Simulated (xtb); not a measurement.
Run report: C2H6SSn (charge −1), geometry relaxation (part 1 of 5)

- system: C2H6SSn, charge −1, multiplicity 2
- method: GFN1-xTB (xtb 6.7.1)

The geometry was optimised with GFN1-xTB.

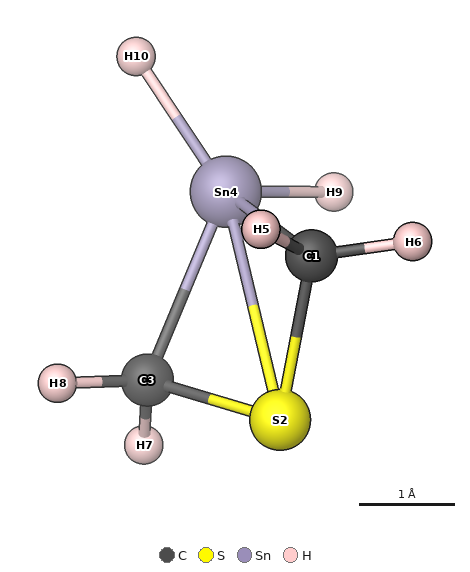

Figure 1. The starting structure (ball-and-stick view, seen at a tilt; atoms are numbered from 1 in the order of the input). Sticks mark near contacts. Bond lengths as drawn: C–H 1.08 to 1.09 Å, C–S 1.82 Å, C–Sn 2.17 Å, H–Sn 1.69 to 1.71 Å and S–Sn 2.83 Å.

**Input file (input.xyz)**
```
10
start
C     -1.07131     0.76166    -0.59089
S     -1.46569    -0.84430     0.17146
C      0.26860    -1.39403     0.24793
Sn     0.91633     0.67390     0.26806
H     -1.10818     0.71441    -1.67396
H     -1.76315     1.52274    -0.24494
H      0.43085    -2.00703     1.12854
H      0.55277    -1.95773    -0.63418
H      0.91079     1.28386     1.84472
H      2.32898     1.24653    -0.51675
```

**File xcontrol**
```
$chrg -1
$spin 1
$end
```

Run on 1 thread of Intel Xeon @ 2.50GHz (Skylake/Cascade Lake), 160 GiB of memory available, shared host.

Launch command:
```bash
xtb input.xyz --ohess tight --gfn 1 -I xcontrol --parallel 1 > xtb.out 2> xtb.err
```

**Output**
```
* xtb version 6.7.1
   ID    Z sym.   atoms
    1    6 C      1, 3
    2   16 S      2
    3   50 Sn     4
    4    1 H      5-10

           -------------------------------------------------
          |                Calculation Setup                |
           -------------------------------------------------

          program call               : xtb input.xyz --ohess tight --gfn 1 -I xcontrol --parallel 1
          coordinate file            : input.xyz
          omp threads                :                     1

           -------------------------------------------------
          |                 G F N 1 - x T B                 |
           -------------------------------------------------

      * Hamiltonian:
        H0-scaling (s, p, d)           1.850000    2.250000    2.000000
        zeta-weighting                 0.000000
      * Dispersion:
        s8                             2.400000
        a1                             0.630000
        a2                             5.000000
        s9                             0.000000
      * Repulsion:
        kExp                           1.500000
        rExp                           1.000000
      * Coulomb:
        alpha                          2.000000
        third order                    atomic
        anisotropic                    false
      * Halogen bond correction:
        rad-scale                      1.300000
        damping                        0.440000

          ...................................................
          :                      SETUP                      :
          :.................................................:
          :  # basis functions                  40          :
          :  # atomic orbitals                  38          :
          :  # shells                           22          :
          :  # electrons                        25          :
          :  # halogen bonds                     0          :
          :  max. iterations                   250          :
          :  Hamiltonian                  GFN1-xTB          :
          :  restarted?                      false          :
          :  GBSA solvation                  false          :
          :  PC potential                    false          :
          :  electronic temp.          300.0000000     K    :
          :  accuracy                    1.0000000          :
          :  -> integral cutoff          0.2500000E+02      :
          :  -> integral neglect         0.1000000E-07      :
          :  -> SCF convergence          0.1000000E-05 Eh   :
          :  -> wf. convergence          0.2000000E-04 e    :
          :  Broyden damping             0.4000000          :
          :  net charge                         -1          :
          :  unpaired electrons                  1          :
          ...................................................

 iter      E             dE          RMSdq      gap      omega  full diag
   1    -13.7091661 -0.137092E+02  0.626E+00    0.05       0.0  T
   2    -13.7690369 -0.598709E-01  0.406E+00    0.02       1.0  T
   3    -13.7646422  0.439475E-02  0.225E+00    0.03       1.0  T
   4    -13.7946428 -0.300006E-01  0.631E-01    0.08       1.0  T
   5    -13.7941784  0.464402E-03  0.411E-01    0.02       1.0  T
   6    -13.7961892 -0.201084E-02  0.120E-01    0.03       1.0  T
   7    -13.7962279 -0.386314E-04  0.294E-02    0.02       1.1  T
   8    -13.7962309 -0.298569E-05  0.964E-03    0.02       3.3  T
   9    -13.7962314 -0.541030E-06  0.326E-03    0.02       9.7  T
  10    -13.7962316 -0.179593E-06  0.780E-04    0.02      40.5  T
  11    -13.7962316 -0.147616E-08  0.454E-04    0.02      69.7  T
  12    -13.7962316 -0.943967E-09  0.177E-04    0.02     178.6  T
  13    -13.7962316 -0.162027E-09  0.326E-05    0.02     970.5  T

   *** convergence criteria satisfied after 13 iterations ***

         #    Occupation            Energy/Eh            Energy/eV
      -------------------------------------------------------------
         1        2.0000           -0.6995989             -19.0371
       ...           ...                  ...                  ...
         7        2.0000           -0.2936931              -7.9918
         8        2.0000           -0.2717550              -7.3948
         9        2.0000           -0.2644436              -7.1959
        10        2.0000           -0.2168638              -5.9012
        11        2.0000           -0.2084893              -5.6733
        12        2.0000           -0.1665762              -4.5328
        13        0.6119            0.0028201               0.0767 (HOMO)
        14        0.3881            0.0036852               0.1003 (LUMO)
        15                          0.0514891               1.4011
        16                          0.0673384               1.8324
        17                          0.0737746               2.0075
        18                          0.1063623               2.8943
       ...                                ...                  ...
        38                          1.5619977              42.5041
      -------------------------------------------------------------
                  HL-Gap            0.0008651 Eh            0.0235 eV
             Fermi-level           -0.0393127 Eh           -1.0698 eV

 SCC (total)                   0 d,  0 h,  0 min,  0.014 sec
 SCC setup                      ...        0 min,  0.000 sec (  0.688%)
 Dispersion                     ...        0 min,  0.000 sec (  0.940%)
 classical contributions        ...        0 min,  0.000 sec (  0.138%)
 integral evaluation            ...        0 min,  0.003 sec ( 21.928%)
 iterations                     ...        0 min,  0.005 sec ( 34.882%)
 molecular gradient             ...        0 min,  0.006 sec ( 40.061%)
 printout                       ...        0 min,  0.000 sec (  1.279%)

         :::::::::::::::::::::::::::::::::::::::::::::::::::::
         ::                     SUMMARY                     ::
         :::::::::::::::::::::::::::::::::::::::::::::::::::::
         :: total energy             -13.700239448463 Eh    ::
         :: gradient norm              0.083082677017 Eh/a0 ::
         :: HOMO-LUMO gap              0.023540437950 eV    ::
         ::.................................................::
         :: SCC energy               -13.796231574197 Eh    ::
         :: -> electrostatic           0.105713000331 Eh    ::
         :: repulsion energy           0.099714700441 Eh    ::
         :: dispersion energy         -0.003722574707 Eh    ::
         :: halogen bond corr.         0.000000000000 Eh    ::
         :: add. restraining           0.000000000000 Eh    ::
         :: total charge              -1.000000000000 e     ::
         :::::::::::::::::::::::::::::::::::::::::::::::::::::

      -----------------------------------------------------------
     |                   =====================                   |
     |                        A N C O P T                        |
     |                   =====================                   |
     |               Approximate Normal Coordinate               |
     |                Rational Function Optimizer                |
      -----------------------------------------------------------
      -----------------------------------------------------------
     |                   =====================                   |
     |                        A N C O P T                        |
     |                   =====================                   |
     |               Approximate Normal Coordinate               |
     |                Rational Function Optimizer                |
      -----------------------------------------------------------

          ...................................................
          :                      SETUP                      :
          :.................................................:
          :   optimization level             tight          :
          :   max. optcycles                   200          :
          :   ANC micro-cycles                  20          :
          :   degrees of freedom                24          :
          :.................................................:
          :   RF solver                   davidson          :
          :   write xtbopt.log                true          :
          :   linear?                        false          :
          :   energy convergence         0.1000000E-05 Eh   :
          :   grad. convergence          0.8000000E-03 Eh/α :
          :   maxmium RF displ.          1.0000000          :
          :   Hlow (freq-cutoff)         0.1000000E-01      :
          :   Hmax (freq-cutoff)         5.0000000          :
          :   S6 in model hess.         20.0000000          :
          ...................................................

generating ANC from exact Hessian ...
Using Lindh-Hessian (1995)
 Shifting diagonal of input Hessian by    9.0793688138531281E-003
 Lowest  eigenvalues of input Hessian
    0.000000    0.000000    0.000000    0.000000    0.000000    0.000000
    0.010000    0.010636    0.011255    0.011589    0.012656    0.023687
    0.024011    0.028800    0.042808    0.059066    0.064698    0.079015
 Highest eigenvalues
    0.589898    0.612821    1.022523    1.039436    1.055787    1.059066

........................................................................
.............................. CYCLE    1 ..............................
........................................................................

 iter      E             dE          RMSdq      gap      omega  full diag
   1    -13.7962316 -0.137962E+02  0.324E-06    0.02       0.0  T
   2    -13.7962316  0.301981E-13  0.398E-06    0.02    7950.2  T
   3    -13.7962316 -0.923706E-13  0.402E-07    0.02   78719.5  T
     SCC iter.                  ...        0 min,  0.001 sec
     gradient                   ...        0 min,  0.006 sec
 * total energy  :   -13.7002394 Eh     change       -0.7069900E-11 Eh
   gradient norm :     0.0830808 Eh/α   predicted     0.0000000E+00 (-100.00%)
   displ. norm   :     0.6645035 α      lambda       -0.4846297E-01
   maximum displ.:     0.3227342 α      in ANC's #12, #3, #13, ...

........................................................................
.............................. CYCLE    2 ..............................
........................................................................

 iter      E             dE          RMSdq      gap      omega  full diag
   1    -13.8297294 -0.138297E+02  0.895E-01    1.33       0.0  T
   2    -13.8331119 -0.338250E-02  0.352E-01    1.19       1.0  T
   3    -13.8332222 -0.110388E-03  0.937E-02    1.15       1.0  T
   4    -13.8332380 -0.157526E-04  0.488E-02    1.15       1.0  T
   5    -13.8332392 -0.120553E-05  0.965E-03    1.15       3.3  T
   6    -13.8332393 -0.136147E-06  0.160E-03    1.15      19.7  T
   7    -13.8332393 -0.491852E-08  0.149E-04    1.15     212.6  T
   8    -13.8332393 -0.178009E-10  0.453E-05    1.15     698.8  T
     SCC iter.                  ...        0 min,  0.003 sec
     gradient                   ...        0 min,  0.006 sec
 * total energy  :   -13.7492327 Eh     change       -0.4899325E-01 Eh
   gradient norm :     0.0573963 Eh/α   predicted    -0.3493125E-01 ( -28.70%)
   displ. norm   :     0.8568478 α      lambda       -0.4305209E-01
   maximum displ.:     0.5299045 α      in ANC's #3, #9, #12, ...

........................................................................
.............................. CYCLE    3 ..............................
........................................................................

 iter      E             dE          RMSdq      gap      omega  full diag
   1    -13.8457249 -0.138457E+02  0.592E-01    2.20       0.0  T
   2    -13.8491852 -0.346030E-02  0.245E-01    2.21       1.0  T
   3    -13.8495517 -0.366552E-03  0.847E-02    2.18       1.0  T
   4    -13.8495709 -0.191521E-04  0.302E-02    2.19       1.0  T
   5    -13.8495712 -0.350299E-06  0.891E-03    2.19       3.6  T
   6    -13.8495713 -0.332407E-07  0.207E-03    2.19      15.2  T
   7    -13.8495713 -0.101716E-07  0.144E-04    2.19     219.5  T
   8    -13.8495713 -0.586926E-10  0.376E-05    2.19     840.0  T
     SCC iter.                  ...        0 min,  0.003 sec
     gradient                   ...        0 min,  0.006 sec
 * total energy  :   -13.7673613 Eh     change       -0.1812863E-01 Eh
   gradient norm :     0.0369288 Eh/α   predicted    -0.3733018E-01 ( 105.92%)
   displ. norm   :     0.4739151 α      lambda       -0.1048356E-01
   maximum displ.:     0.3671898 α      in ANC's #3, #4, #12, ...

........................................................................
.............................. CYCLE    4 ..............................
........................................................................

 iter      E             dE          RMSdq      gap      omega  full diag
   1    -13.8574376 -0.138574E+02  0.290E-01    2.25       0.0  T
   2    -13.8577287 -0.291046E-03  0.815E-02    2.29       1.0  T
   3    -13.8577348 -0.612129E-05  0.360E-02    2.29       1.0  T
   4    -13.8577348  0.902701E-08  0.778E-03    2.29       4.1  T
   5    -13.8577350 -0.197467E-06  0.191E-03    2.29      16.5  T
   6    -13.8577350 -0.300999E-07  0.486E-04    2.29      65.1  T
   7    -13.8577350 -0.713424E-09  0.126E-04    2.29     250.9  T
   8    -13.8577350 -0.372626E-10  0.770E-06    2.29    4108.8  T
     SCC iter.                  ...        0 min,  0.003 sec
     gradient                   ...        0 min,  0.006 sec
 * total energy  :   -13.7749532 Eh     change       -0.7591924E-02 Eh
   gradient norm :     0.0219255 Eh/α   predicted    -0.6419072E-02 ( -15.45%)
   displ. norm   :     0.4757013 α      lambda       -0.6352629E-02
   maximum displ.:     0.3866236 α      in ANC's #3, #12, #5, ...

........................................................................
.............................. CYCLE    5 ..............................
........................................................................

 iter      E             dE          RMSdq      gap      omega  full diag
   1    -13.8585365 -0.138585E+02  0.243E-01    2.45       0.0  T
   2    -13.8587462 -0.209679E-03  0.700E-02    2.50       1.0  T
   3    -13.8587518 -0.556931E-05  0.341E-02    2.50       1.0  T
   4    -13.8587529 -0.111477E-05  0.132E-02    2.50       2.4  T
   5    -13.8587535 -0.622686E-06  0.246E-03    2.50      12.9  T
   6    -13.8587535 -0.127335E-07  0.607E-04    2.50      52.1  T
   7    -13.8587535 -0.106242E-08  0.105E-04    2.50     300.5  T
   8    -13.8587535 -0.427374E-10  0.918E-06    2.50    3443.4  T
     SCC iter.                  ...        0 min,  0.003 sec
     gradient                   ...        0 min,  0.006 sec
 * total energy  :   -13.7793498 Eh     change       -0.4396590E-02 Eh
   gradient norm :     0.0185621 Eh/α   predicted    -0.3895084E-02 ( -11.41%)
   displ. norm   :     0.3915178 α      lambda       -0.3457640E-02
   maximum displ.:     0.2808193 α      in ANC's #3, #12, #4, ...

........................................................................
.............................. CYCLE    6 ..............................
........................................................................
```

Timing: the xtb run behind this (10 atoms in its input) took 1.1 s on one thread of Intel Xeon Platinum 8259CL (Skylake/Cascade Lake). The machine was shared with other jobs, which can slow a run.
